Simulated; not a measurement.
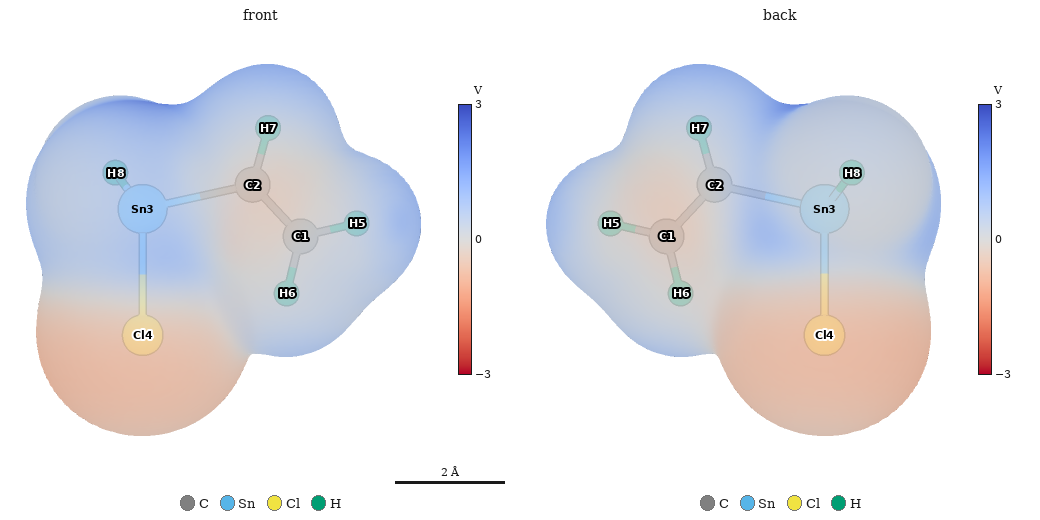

The picture shows: C₂H₄ClSn (SMILES C=[CH][SnH][Cl]) (doublet). The electrostatic potential painted on the density surface at 0.002 e/bohr³, seen from the front and from behind; red is negative and blue positive.

Geometry: PBE0-D4/def2-TZVP; core potentials replace the inner electrons of Sn.

All numbers below come from UKS PBE0-D4/def2-TZVPP.

```xyz
8

C    -0.2799    1.2520    0.4739
C     0.6999    0.4659    0.0452
Sn    0.3123   -1.3345   -1.0286
Cl   -2.0083   -1.6392   -0.7918
H    -0.0725    2.1708    1.0179
H    -1.3269    1.0095    0.3159
H     1.7391    0.7441    0.2047
H     1.0285   -2.7259   -0.2929
```

### Which sites attract a positive test charge, and which a negative one?

A positive charge is drawn to the negative regions and a negative charge to the positive ones. The most negative region (about −0.8 V) lies over Cl4, the most positive (about +2.0 V) over Sn3.

The PBE0-D4/def2-TZVPP single point behind this (8 atoms in its input) took 4.7 s on 4 threads of Arm Neoverse V2. Launch command: `dft run in.yaml --threads 4 --pin off --events-out ev --progress --plain --max-ram 10444MiB`. The host was shared with other jobs. The program was a development build.
